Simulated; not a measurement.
**Ge8Mo3W: from a guess to a relaxed structure**

Where does this trial cell of Ge8Mo3W go when cell and atoms are let free?

Program: an electronic-structure code. Level of theory: DFT PBE, scalar-relativistic, plane waves, PAW. These are calculated values, not measurements.

**1. Starting point**

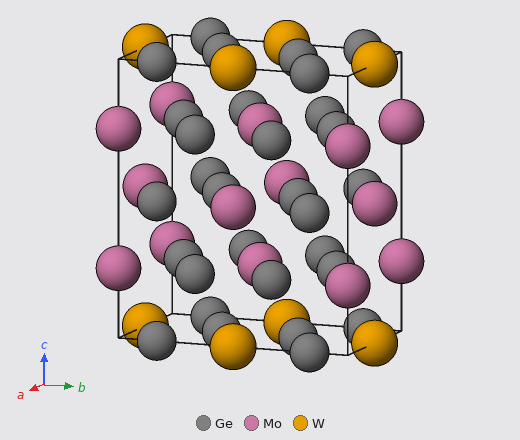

Start, viewed slightly off an axis; germanium grey, molybdenum pink, tungsten amber. Atoms on the faces are drawn again on the opposite ones. The cell drawn here is the conventional one.

As a file:

```cif
data_structure
_symmetry_space_group_name_H-M 'P 1'
_symmetry_Int_Tables_number 1
_cell_length_a 5.0844
_cell_length_b 5.0844
_cell_length_c 10.1130
_cell_angle_alpha 90.000
_cell_angle_beta 90.000
_cell_angle_gamma 120.362
_cell_volume 225.57
loop_
_atom_site_label
_atom_site_type_symbol
_atom_site_fract_x
_atom_site_fract_y
_atom_site_fract_z
_atom_site_occupancy
Ge1 Ge 0.66670 0.33330 0.75000 1
Ge2 Ge 0.16670 0.83330 0.50000 1
Ge3 Ge 0.66670 0.33330 0.25000 1
Ge4 Ge 0.16670 0.83330 0.00000 1
Ge5 Ge 0.33330 0.66670 0.75000 1
Ge6 Ge 0.83330 0.16670 0.50000 1
Ge7 Ge 0.33330 0.66670 0.25000 1
Ge8 Ge 0.83330 0.16670 0.00000 1
Mo1 Mo 0.00000 0.00000 0.75000 1
Mo2 Mo 0.50000 0.50000 0.50000 1
Mo3 Mo 0.00000 0.00000 0.25000 1
W1 W 0.50000 0.50000 0.00000 1
```

The start is an ordering of an alloy on its end members' structure types: elements ordered on the sites of the Ge2W type, Mo/W on W (Cmmm, No. 65).

**2. A first look at the guess**

File input.yaml:

```yaml
crystal:
  lattice:
    - [2.52825316, -4.41120713, 0.0]
    - [2.52825316, 4.41120713, 0.0]
    - [0.0, 0.0, 10.11301265]
  atoms:
    - { symbol: Ge, position: [0.66670001, 0.33329999, 0.75] }
    - { symbol: Ge, position: [0.16670001, 0.83329999, 0.5] }
    - { symbol: Ge, position: [0.66670001, 0.33329999, 0.25] }
    - { symbol: Ge, position: [0.16670001, 0.83329999, 0.0] }
    - { symbol: Ge, position: [0.33329999, 0.66670001, 0.75] }
    - { symbol: Ge, position: [0.83329999, 0.16670001, 0.5] }
    - { symbol: Ge, position: [0.33329999, 0.66670001, 0.25] }
    - { symbol: Ge, position: [0.83329999, 0.16670001, 0.0] }
    - { symbol: Mo, position: [0.0, 0.0, 0.75] }
    - { symbol: Mo, position: [0.5, 0.5, 0.5] }
    - { symbol: Mo, position: [0.0, 0.0, 0.25] }
    - { symbol: W, position: [0.5, 0.5, 0.0] }
basis:
  ecutwfc: 420
kpoints:
  mp_grid: { grid: [4, 4, 2] }
hamiltonian:
  xc: pbe
scf:
  occupations: { method: gaussian, width: 0.1 }
  lower_state_search: "off"
output:
  forces: true
  stress: true
  eigenvalues: true
```

On the command line:

```
> dft run input.yaml --threads 1 --pin off --max-ram 2560MiB --backend cpu --events-out ev --progress --plain --runs-dir out
```

The log of the run, cut to the lines that bear on the results:

```text
[...]
SCF converged after 8 iterations
Free energy (F): -59610.458791 eV
[...]
E sigma→0 (E₀):  -59610.444765 eV
Entropy (-TS):   -0.028051 eV (-2.338 meV/atom)
Fermi energy:    12.932178 eV
[...]
--- Forces (eV/Å), atoms counted from 1 ---
  atom   1  Ge     0.00000000     0.76626285     0.01757665
  atom   2  Ge     0.00000000     0.76559072     0.00000000
  atom   3  Ge     0.00000000     0.76626285    -0.01757665
  atom   4  Ge     0.00000000     0.78743956     0.00000000
  atom   5  Ge     0.00000000    -0.76626285     0.01757665
  atom   6  Ge     0.00000000    -0.76559072     0.00000000
  atom   7  Ge     0.00000000    -0.76626285    -0.01757665
  atom   8  Ge     0.00000000    -0.78743956     0.00000000
[...]
--- Stress (GPa, compression-positive) ---
      -20.283021       0.000000       0.000000
        0.000000     -22.247211       0.000000
        0.000000       0.000000     -19.923387
  P = ⅓ Tr σ = -20.8179 GPa (-208.179 kbar)
--- Band table (eV; the first three rows and the last of 14) ---
[...]
```

It took 15 s on 1 thread of Arm Neoverse V2, shared host; peak memory 0.62 GiB.

Read-out: pressure -20.8 GPa, largest force 0.79 eV/Å, gap on this mesh none (metal). A cheap, loose relaxation comes first.

**3. A loose first relaxation**

Edit input.yaml of step 2 so:

```diff
@@ -31 +31,6 @@
   eigenvalues: true
+relax:
+  adjacent_minimum: "off"
+  f_tol: 0.04
+  max_steps: 70
+  cell: { stress_tol: 0.4 }
```

On the command line:

```
> dft run input.yaml --threads 1 --pin off --max-ram 2560MiB --backend cpu --events-out ev --progress --plain --runs-dir out
```

The log of the run:

```text
Warning: RAYON_NUM_THREADS=1 ignored (pool sized by the plan → 1); use --threads N
Engine: dft, aarch64-unknown-linux-gnu
Pseudopotentials: kind: paw
Pseudopotential: Ge, paw, valence charge 14, recommended cutoff 420 eV (normal), Ge.paw
Pseudopotential: Mo, paw, valence charge 14, recommended cutoff 420 eV (normal), Mo.paw
Pseudopotential: W, paw, valence charge 14, recommended cutoff 420 eV (normal), W.paw
Functional definition: PBE
  parameter kappa = 0.804
  parameter beta = 0.06672455060314922
  exchange = pbe_x(kappa = kappa, mu = beta*pi^2/3)
  correlation = pbe_c(beta = beta)
Crystal: 12 atoms, lattice volume = 225.574 Å³
Basis set: ecut = 420 eV, 4419 PW (Γ), exchange–correlation on 72×72×144 points (8 copies of the dense FFT grid, shifted against one another)
Bands: 101, of which v1, the nominal top of the filled ones, is band 84 counted from 1 (83 counted from 0)
Symmetry: 8 space group operations
Space group: Cmmm (ITA 65), of the structure as read, at distance tolerance 6.1e-5 Å
k-points: 14 of 32
Non-local potential: Ge, projectors of the file, l = 0: 2, l = 1: 2, l = 2: 3, l = 3: 1
Non-local potential: Mo, projectors of the file, l = 0: 3, l = 1: 2, l = 2: 2, l = 3: 1
Non-local potential: W, projectors of the file, l = 0: 3, l = 1: 2, l = 2: 2, l = 3: 1
PAW form: soft (Blöchl's): semilocal exchange-correlation on the pseudo side does not see the compensation charge
PAW one-centre angular grid: Ge, 590 points (default); XC on 64 Gauss nodes
PAW one-centre angular grid: Mo, 590 points (default); XC on 64 Gauss nodes
PAW one-centre angular grid: W, 590 points (default); XC on 64 Gauss nodes
Initial density: superposition of atomic densities (neutral atoms: chi_scale 0, normalization atom), corrected by the library's trained network
Initial wavefunctions: pseudopotential atomic-orbital guess
Functional: x = pbe(κ = 0.804, μ = 0.2195149727645171), c = pbe(β = 0.06672455060314922)
SCF iter   1: F=—  HF=-59610.456986 eV  |F-HF|=—  |Δ(HF+E_count)|=         —  Δρ=2.76e-3  dr2=1.71e-2  ethr=1.77e-3  ⟨swp⟩=5.6  Hψ=5606  notcnv=0  defer=5
preconditioner: auto → Kerker (q_TF=auto, 2.598 Å⁻¹)  [metal: Δε(μ)=0.044 eV  Ē_g=18.164 eV  σ=0.100 eV  W_gap=0.25  n_scr=68 (ndim 8)  ℏωp=28.8 eV  f_vac=0.000  D(μ)=5.71/eV (n_scr^D=36)]
SCF iter   2: F=—  HF=-59610.458357 eV  |F-HF|=—  |Δ(HF+E_count)|=   1.37e-3  Δρ=1.56e-3  dr2=6.33e-3  ethr=1.02e-5  ⟨swp⟩=1.8  Hψ=1654  notcnv=0  defer=5
SCF iter   3: F=—  HF=-59610.458816 eV  |F-HF|=—  |Δ(HF+E_count)|=   4.59e-4  Δρ=2.34e-4  dr2=3.76e-4  ethr=3.77e-6  ⟨swp⟩=2.0  Hψ=1604  notcnv=0  defer=5
SCF iter   4: F=—  HF=-59610.458787 eV  |F-HF|=—  |Δ(HF+E_count)|=   2.98e-5  Δρ=7.92e-5  dr2=3.45e-5  ethr=2.24e-7  ⟨swp⟩=2.2  Hψ=2175  notcnv=0  defer=5
SCF iter   5: F=—  HF=-59610.458792 eV  |F-HF|=—  |Δ(HF+E_count)|=   5.74e-6  Δρ=3.78e-5  dr2=8.52e-6  ethr=2.06e-8  ⟨swp⟩=2.0  Hψ=2224  notcnv=0  defer=5
SCF iter   6: F=—  HF=-59610.458791 eV  |F-HF|=—  |Δ(HF+E_count)|=   1.73e-6  Δρ=1.37e-5  dr2=1.58e-6  ethr=5.07e-9  ⟨swp⟩=2.0  Hψ=2197  notcnv=0  defer=5
SCF iter   7: F=—  HF=-59610.458791 eV  |F-HF|=—  |Δ(HF+E_count)|=   2.40e-8  Δρ=4.11e-6  dr2=1.16e-7  ethr=9.40e-10  ⟨swp⟩=2.0  Hψ=1507  notcnv=0  defer=5
SCF iter   8: F=-59610.458791 eV  HF=-59610.458791 eV  |F-HF|=3.18e-9  |Δ(HF+E_count)|=   2.99e-9  Δρ=1.05e-6  dr2=4.53e-9  ethr=5.95e-11  ⟨swp⟩=7.8  Hψ=4981  notcnv=0
SCF 1 converged in 8 iterations: F = -59610.458791 eV  dr2 = 4.53e-9
relax step   1: F+E_penalty+E_count = -59610.45879052 eV  Δ(F+E_penalty+E_count) = +0.000e0 eV  max|allowed force component| = 7.874e-1 eV/Å  Δτ_max = 0.0000 Å  P = -20.818 GPa  Ω = 225.574 Å³  (8 SCF iters, dr2 threshold 1.00e-7 eV, accepted)
[... from here on, the SCF cycles and remarks between the steps are left out ...]
relax step   2: F+E_penalty+E_count = -59613.59247614 eV  Δ(F+E_penalty+E_count) = -3.134e0 eV  max|allowed force component| = 1.017e-1 eV/Å  Δτ_max = 0.0451 Å  P = -8.213 GPa  Ω = 195.389 Å³  energy of the carried Pulay correction = +7.328e-3 eV  (6 SCF iters, dr2 threshold 1.20e-6 eV, accepted)
relax step   3: F+E_penalty+E_count = -59613.74522467 eV  Δ(F+E_penalty+E_count) = -1.527e-1 eV  max|allowed force component| = 8.164e-2 eV/Å  Δτ_max = 0.0089 Å  P = +6.191 GPa  Ω = 178.449 Å³  energy of the carried Pulay correction = +1.192e-2 eV  (6 SCF iters, dr2 threshold 1.20e-6 eV, accepted)
relax step   4: F+E_penalty+E_count = -59613.87390808 eV  Δ(F+E_penalty+E_count) = -1.287e-1 eV  max|allowed force component| = 5.981e-2 eV/Å  Δτ_max = 0.0081 Å  P = -0.693 GPa  Ω = 185.411 Å³  energy of the carried Pulay correction = +9.988e-3 eV  (6 SCF iters, dr2 threshold 1.20e-6 eV, accepted)
relax step   5: F+E_penalty+E_count = -59613.89365614 eV  Δ(F+E_penalty+E_count) = -1.975e-2 eV  max|allowed force component| = 4.071e-2 eV/Å  Δτ_max = 0.0041 Å  P = -0.235 GPa  Ω = 184.840 Å³  energy of the carried Pulay correction = +1.014e-2 eV  (6 SCF iters, dr2 threshold 1.20e-6 eV, accepted)
relax step   6: F+E_penalty+E_count = -59613.89420841 eV  Δ(F+E_penalty+E_count) = -5.523e-4 eV  max|allowed force component| = 4.397e-3 eV/Å  Δτ_max = 0.0024 Å  P = +0.003 GPa  Ω = 184.631 Å³  energy of the carried Pulay correction = +1.020e-2 eV  (6 SCF iters, dr2 threshold 1.04e-7 eV, accepted)
relax step   7: F+E_penalty+E_count = -59613.88426449 eV  Δ(F+E_penalty+E_count) = +9.944e-3 eV  max|allowed force component| = 4.530e-3 eV/Å  Δτ_max = 0.0000 Å  P = -0.005 GPa  Ω = 184.631 Å³  stress off target by 1.40e-2 GPa  SCF on the basis re-selected at this cell (its energy is not comparable with the rows above)  (6 SCF iters)
basis re-selected at this cell: Δ(F+E_penalty+E_count) = +9.944e-3 eV, ΔP = -0.008 GPa vs the last step (what re-selecting the basis moved, of the pressure what is left beyond the Pulay correction that the steps carried, after the strain that the cell walked since its last selection, with what the two solves' SCF thresholds leave and, on support functions, any second-order correction that the steps lacked; it is no measure of the basis error at this ecutwfc). The dense FFT grid was sized anew with the basis: this SCF ran on 32×32×64 points, the steps before it on 36×36×72, so part of this shift can come from that change (see relax.cell in the input reference). This SCF's stress stands 1.40e-2 GPa from its target on what of the cell is left free (relax.cell.stress_tol is 4.00e-1 GPa) and its largest allowed force component is 4.53e-3 eV/Å (relax.f_tol is 4.00e-2 eV/Å): within both
SCF converged after 6 iterations
Free energy (F): -59613.884264 eV
Harris-Foulkes:  -59613.884264 eV  (|F-HF|=3.64e-11)
Internal energy: -59613.874298 eV  (E = F + TS)
E sigma→0 (E₀):  -59613.879281 eV
Entropy (-TS):   -0.009967 eV (-0.831 meV/atom)
Fermi energy:    16.692946 eV
--- Per-component energies (eV) ---
  E_band       = -787.347285
  E_kinetic    = 2677.588364
  E_local      = -18639.915713  (includes V_loc(G=0)·N_el)
  E_nonlocal   = 3782.036492
  E_hartree    = 7955.345104
  E_xc         = -1429.467688
  E_vxc        = -1453.573285  (∫ρ·V_xc dr)
  E_paw        = -34328.634204  (= ΣΔE_a)
  E_vpaw       = -3064.176041  (= ΣTr[D̂ρ^β])
  E_aug_tail   = 0.002792  (compensation charges beyond the density's cutoff)
  E_ewald      = -19630.829444
  E_smearing   = -0.009967  (= −TS)
  E_closure    = 0.000000  (closes the sum)
  Σ components = -59613.884264   (vs F -59613.884264, Δ=0.00e0)
--- Forces (eV/Å), atoms counted from 1 ---
  atom   1  Ge     0.00000000    -0.00408699     0.00174113
  atom   2  Ge     0.00000000    -0.00224435     0.00000000
  atom   3  Ge     0.00000000    -0.00408699    -0.00174113
  atom   4  Ge     0.00000000    -0.00453037     0.00000000
  atom   5  Ge    -0.00000000     0.00408699     0.00174113
  atom   6  Ge     0.00000000     0.00224435     0.00000000
  atom   7  Ge    -0.00000000     0.00408699    -0.00174113
  atom   8  Ge     0.00000000     0.00453037     0.00000000
  atom   9  Mo     0.00000000     0.00000000    -0.00358090
  atom  10  Mo    -0.00000000     0.00000000     0.00000000
  atom  11  Mo     0.00000000     0.00000000     0.00358090
  atom  12  W     -0.00000000     0.00000000     0.00000000
  max |Σ_I F_I| component: 8.67e-19 eV/Å
--- Stress (GPa, compression-positive) ---
       -0.011884       0.000000       0.000000
        0.000000       0.011407       0.000000
        0.000000       0.000000      -0.013981
  P = ⅓ Tr σ = -0.0048 GPa (-0.048 kbar)
--- Band table (eV; the first three rows and the last of 14) ---
  k-point 0: bands = ["-57.1707", "-44.1229", "-44.1189", "-44.1058", "-21.4737", "-21.4677", "-21.4163", "-18.3195", "-18.3112", "-18.2792", "-18.2676", "-18.2214", "-18.2207", "-18.2132", "-18.2128", "-18.1979", "-7.9445", "-7.9421", "-7.9299", "-7.9179", "-7.9077", "-7.9066", "-7.8899", "-7.8894", "-7.8875", "-7.8863", "-7.8862", "-7.8853", "-7.8798", "-7.8784", "-7.8675", "-7.8658", "-7.8646", "-7.8614", "-7.8488", "-7.8460", "-7.8421", "-7.8407", "-7.8374", "-7.8371", "-7.8367", "-7.8268", "-7.8250", "-7.8242", "-7.8201", "-7.8157", "-7.8134", "-7.8109", "-7.8067", "-7.8036", "-7.8025", "-7.7881", "-7.7847", "-7.7802", "-7.7679", "-7.7675", "3.2983", "4.9333", "5.0404", "7.3102", "10.5048", "10.7440", "10.7756", "10.8618", "10.8838", "11.5710", "11.6360", "11.7024", "11.9795", "12.2577", "12.3204", "12.7887", "14.0915", "14.1848", "14.2348", "14.3322", "14.4930", "14.5053", "14.5950", "14.6521", "15.2519", "15.3393", "15.6443", "17.2190", "18.5692", "18.7157", "18.8007", "18.8105", "19.3930", "19.6724", "19.8918", "19.9801", "19.9854", "20.0949", "20.1850", "20.2008", "20.2954", "20.3025", "20.3315", "20.4063", "20.4683"]
[... 3 lines left out ...]
--- Relaxed structure (6 steps of the walk, 6 accepted, 1 SCFs on fresh bases) ---
  F+E_penalty+E_count = -59613.88426449 eV   max|allowed force component| = 4.530e-3 eV/Å   (the final SCF, on the basis selected at the relaxed cell)
  cell:  # Å, volume = 184.6310 Å³
    - [2.3582387519788246, -4.143719136817031, 0.0]
    - [2.3582387519788246, 4.143719136817031, 0.0]
    - [0.0, 0.0, 9.447054707593196]
  atoms:
    - { symbol: Ge, position: [0.662133311314537, 0.337866688685463, 0.7495515897569294] }
    - { symbol: Ge, position: [0.16180616399179204, 0.838193836008208, 0.5] }
    - { symbol: Ge, position: [0.662133311314537, 0.337866688685463, 0.2504484102430706] }
    - { symbol: Ge, position: [0.16205453206816473, 0.8379454679318352, 1.7868104029407835e-20] }
    - { symbol: Ge, position: [0.337866688685463, 0.662133311314537, 0.7495515897569294] }
    - { symbol: Ge, position: [0.838193836008208, 0.16180616399179204, 0.5] }
    - { symbol: Ge, position: [0.337866688685463, 0.662133311314537, 0.2504484102430706] }
    - { symbol: Ge, position: [0.8379454679318352, 0.16205453206816473, 1.7868104029407835e-20] }
    - { symbol: Mo, position: [-1.556629184872319e-19, 1.5566291848723185e-19, 0.7495234135016283] }
    - { symbol: Mo, position: [0.5, 0.5, 0.5] }
    - { symbol: Mo, position: [-1.5566291848723187e-19, 1.5566291848723187e-19, 0.2504765864983715] }
    - { symbol: W, position: [0.5, 0.5, 1.7868104029407835e-20] }
```

It took 2.1 min on 1 thread of Arm Neoverse V2, shared host; peak memory 0.62 GiB.

The steps of the relaxation:

| step | E - E(step 1) (eV/cell) | largest force component (eV/Å) | pressure (GPa) | volume (Å³) |
| --- | --- | --- | --- | --- |
| 1 | 0.0000 | 0.7874 | -20.82 | 225.57 |
| 2 | -3.1337 | 0.1017 | -8.21 | 195.39 |
| 3 | -3.2864 | 0.0816 | 6.19 | 178.45 |
| 4 | -3.4151 | 0.0598 | -0.69 | 185.41 |
| 5 | -3.4349 | 0.0407 | -0.24 | 184.84 |
| 6 | -3.4354 | 0.0044 | 0.00 | 184.63 |
| 7 | -3.4255 | 0.0045 | 0.00 | 184.63 |

Step 1 is the start. Step 7 repeats the geometry before it on a plane-wave basis chosen anew for that cell, so its energy need not be comparable with the rows above.

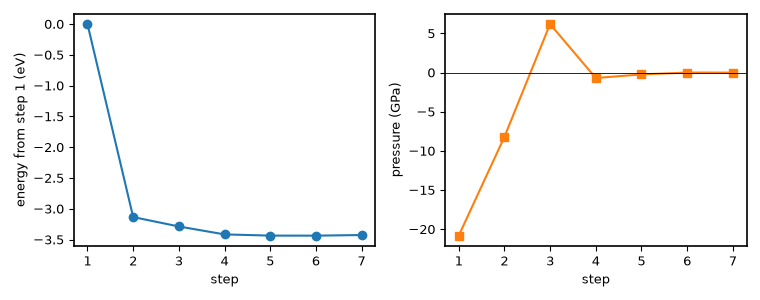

Energy and pressure along the relaxation.

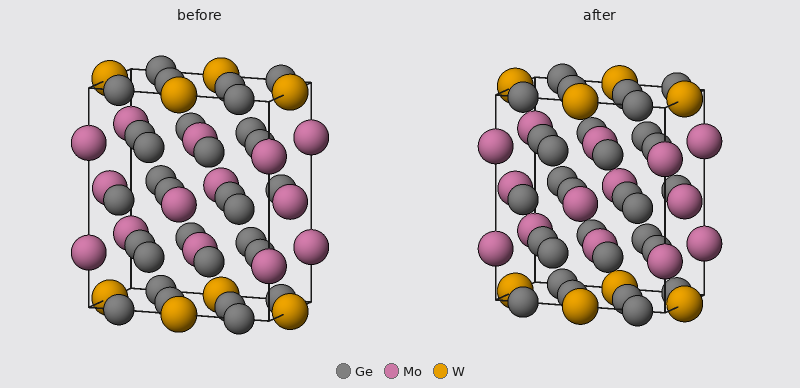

The structure before (left) and after (right) the relaxation, drawn at the same scale.

Lengths and angles in the start's conventional setting:

|  | before | after | change |
| --- | --- | --- | --- |
| a (Å) | 5.057 | 4.716 | -6.7 % |
| b (Å) | 8.822 | 8.287 | -6.1 % |
| c (Å) | 10.113 | 9.447 | -6.6 % |
| volume (Å³/atom) | 18.80 | 15.39 | -18.2 % |
| shortest distance (Å) | 2.924 | 2.682 | -8.3 % |
| space group (0.01 Å) | Cmmm | Cmmm | same |

The run keeps the 8 symmetry operations of the start, so it could not have lowered the symmetry.

**4. Spin check on a coarse mesh**

File input.yaml:

```yaml
crystal:
  lattice:
    - [2.358238752, -4.1437191368, 0.0]
    - [2.358238752, 4.1437191368, 0.0]
    - [0.0, 0.0, 9.4470547076]
  atoms:
    - { symbol: Ge, position: [0.6621333113, 0.3378666887, 0.7495515898] }
    - { symbol: Ge, position: [0.161806164, 0.838193836, 0.5] }
    - { symbol: Ge, position: [0.6621333113, 0.3378666887, 0.2504484102] }
    - { symbol: Ge, position: [0.1620545321, 0.8379454679, 0.0] }
    - { symbol: Ge, position: [0.3378666887, 0.6621333113, 0.7495515898] }
    - { symbol: Ge, position: [0.838193836, 0.161806164, 0.5] }
    - { symbol: Ge, position: [0.3378666887, 0.6621333113, 0.2504484102] }
    - { symbol: Ge, position: [0.8379454679, 0.1620545321, 0.0] }
    - { symbol: Mo, position: [0.0, 0.0, 0.7495234135], spin: 1.0 }
    - { symbol: Mo, position: [0.5, 0.5, 0.5], spin: 1.0 }
    - { symbol: Mo, position: [0.0, 0.0, 0.2504765865], spin: 1.0 }
    - { symbol: W, position: [0.5, 0.5, 0.0] }
basis:
  ecutwfc: 420
kpoints:
  mp_grid: { grid: [4, 4, 2] }
hamiltonian:
  xc: pbe
scf:
  occupations: { method: gaussian, width: 0.1 }
  lower_state_search: "off"
output:
  forces: true
  stress: true
  eigenvalues: true
  populations: true
magnetization:
  spin_polarized: true
```

On the command line:

```
> dft run input.yaml --threads 1 --pin off --max-ram 2560MiB --backend cpu --events-out ev --progress --plain --runs-dir out
```

The log of the run, cut to the lines that bear on the results:

```text
[...]
SCF converged after 17 iterations
Magnetization: 0.0000 μB (84.0000 up, 84.0000 down)
Absolute magnetization: 0.0000 μB (∫|ρ↑−ρ↓|, with the PAW one-centre terms)
Spin contamination: 0.0000 ħ² per cell (⟨S²⟩ above its minimum at these occupations)
[...]
Free energy (F): -59613.884264 eV
[...]
E sigma→0 (E₀):  -59613.879281 eV
Entropy (-TS):   -0.009967 eV (-0.831 meV/atom)
Fermi energy:    16.692943 eV
[...]
  site symbol       q [e]    m [muB]
     0     Ge     13.9948    -0.0000
     1     Ge     13.9759     0.0000
     2     Ge     13.9948    -0.0000
     3     Ge     14.0222    -0.0000
     4     Ge     13.9948    -0.0000
     5     Ge     13.9759     0.0000
     6     Ge     13.9948    -0.0000
     7     Ge     14.0222    -0.0000
     8     Mo     13.9386     0.0000
     9     Mo     13.9360    -0.0000
    10     Mo     13.9386     0.0000
    11      W     13.7350     0.0000
  spilling = 0.002836 (of n_electrons = 168.000000)
```

Run time: 58 s. Hardware: 1 thread of Arm Neoverse V2, shared host; peak memory 0.75 GiB.

Per atom:

| atom | Löwdin electrons |
| --- | --- |
| Ge1 | 13.99 |
| Ge2 | 13.98 |
| Ge3 | 13.99 |
| Ge4 | 14.02 |
| Ge5 | 13.99 |
| Ge6 | 13.98 |
| Ge7 | 13.99 |
| Ge8 | 14.02 |
| Mo9 | 13.94 |
| Mo10 | 13.94 |
| Mo11 | 13.94 |
| W12 | 13.74 |

The Löwdin counts miss 0.48 of the 168 electrons, which the atomic orbitals do not span, so they are no charges.

The same cell is solved with trial moments on Mo. The largest site moment that stays is 0.00 μB and the cell's total 0.00 μB. The workflow keeps spin only above 0.25 μB on a site, so the next run goes without spin.

(Continued in part 2 of 3.)
